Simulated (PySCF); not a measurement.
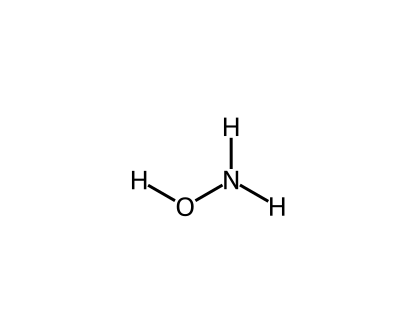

Question: Transcribe the drawing into SMILES.

Answer: NO

Question: Give the formula, hydrogens included.

Answer: H3NO.

Question: An optimisation with PBE0-D3(BJ)/def2-SVP gave a structure of which point group?

Answer: Cs.

The parts below concern this one geometry. Atoms keep their numbers from picture to picture. The computed structure is the end point of a PBE0-D3(BJ)/def2-SVP optimisation. No frequency run is at hand to confirm it as a minimum.

Shape

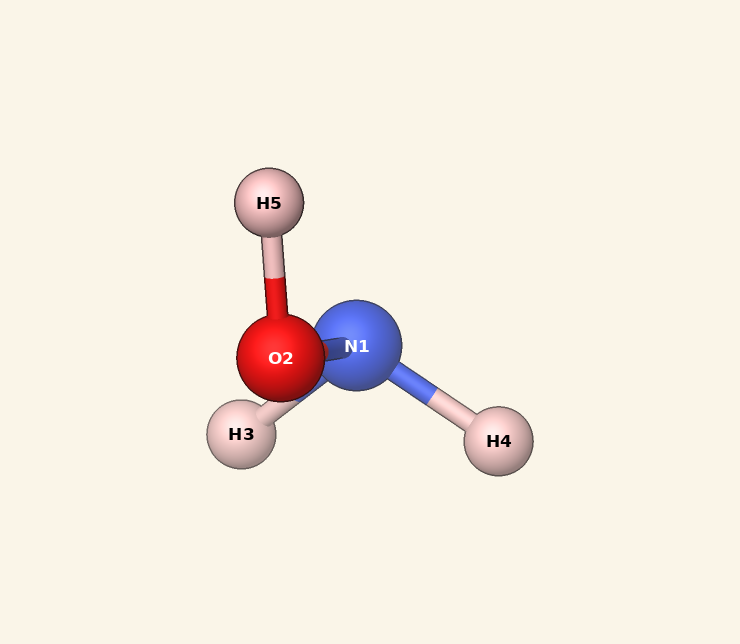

N1 lies behind O2. The molecule seen a little off the O2–N1 bond, O2 in front. Depth is shown by fading: the farther an atom, the more it takes the colour of the background. No frequency run is at hand to confirm it as a minimum.

Question: What is the torsion angle H5–O2–N1–H3? The sign is positive where the front bond must turn clockwise to cover the back bond.

Answer: −124°, anticlinal.

Bond orders

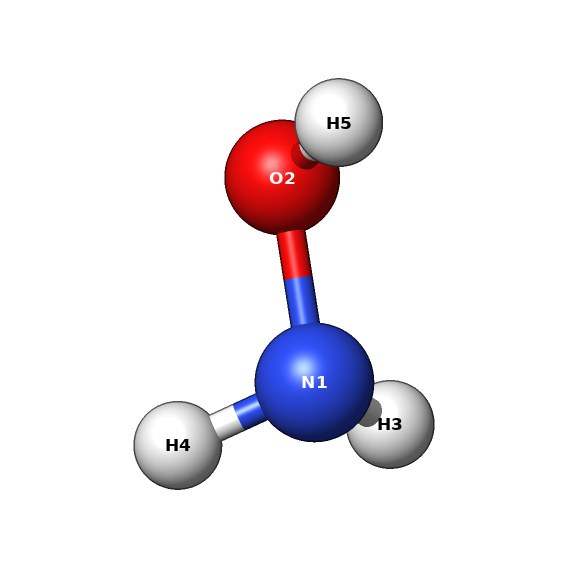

Every bond is drawn as one stick. No frequency run is at hand to confirm it as a minimum. Computed with PBE0/pcSseg-1 in acetone (IEF-PCM) (PySCF 2.14.0).

List the Mayer bond orders of N1–O2, N1–H3, O2–H5 (one bond of each equivalent set).

| bond | Mayer order | length (Å) |
| --- | --- | --- |
| N1–O2 | 0.94 | 1.411 |
| N1–H3 | 0.95 | 1.022 |
| O2–H5 | 0.94 | 0.963 |

NMR shielding

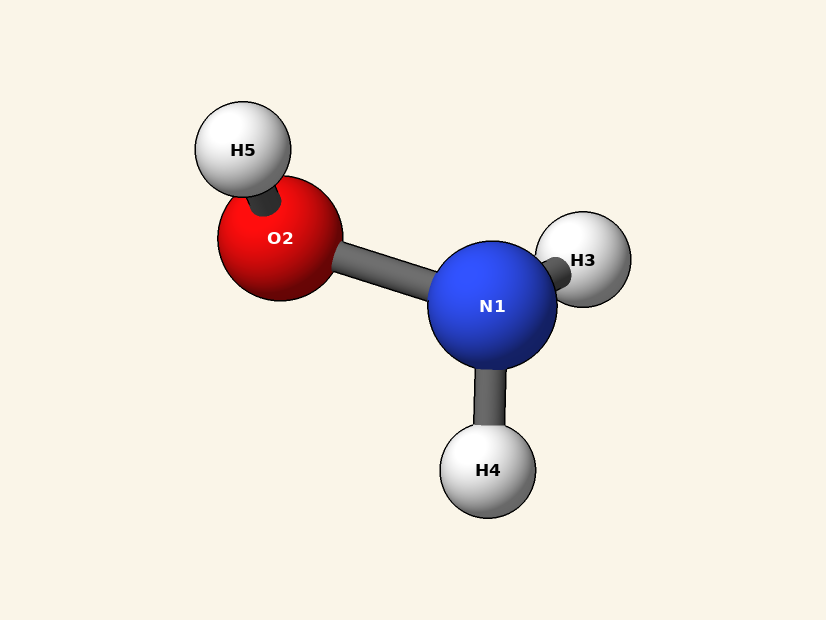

The questions are on isotropic NMR shieldings of the H atoms. No frequency run is at hand to confirm it as a minimum. Properties computed with GIAO PBE0/pcSseg-1 NMR shielding, non-relativistic, IEF-PCM acetone (PySCF 2.14.0).

Give the isotropic NMR shieldings of the H atoms atom by atom.

```tsv
atom	σ (ppm)
H3	26.61
H4	26.61
H5	28.35
```

Electronic properties

No frequency run is at hand to confirm it as a minimum. Properties computed with PBE0/def2-SVPD, gas phase (PySCF 2.14.0). Excitations: vertical, linear response.

What does the calculation give?

- dipole moment: 0.59 D
- HOMO energy (Kohn–Sham orbital): −7.55 eV
- LUMO energy (Kohn–Sham orbital): 0.84 eV
- HOMO–LUMO gap: 8.40 eV
- mean static polarisability: 17.8 bohr³
- lowest vertical singlet excitation: 6.80 eV
- its oscillator strength: 0.007
- brightest of the 6 lowest singlets: 8.82 eV
- its oscillator strength: 0.05

Wall times with 5 atoms in the input: TDDFT PBE0/def2-SVPD, 3.6 s; PBE0/pcSseg-1 NMR shielding, 4.8 s; PBE0-D3(BJ)/def2-SVP geometry optimisation, 9.2 s. They ran on one thread (processor not recorded). The times give a sense of scale, and aren't a controlled comparison.
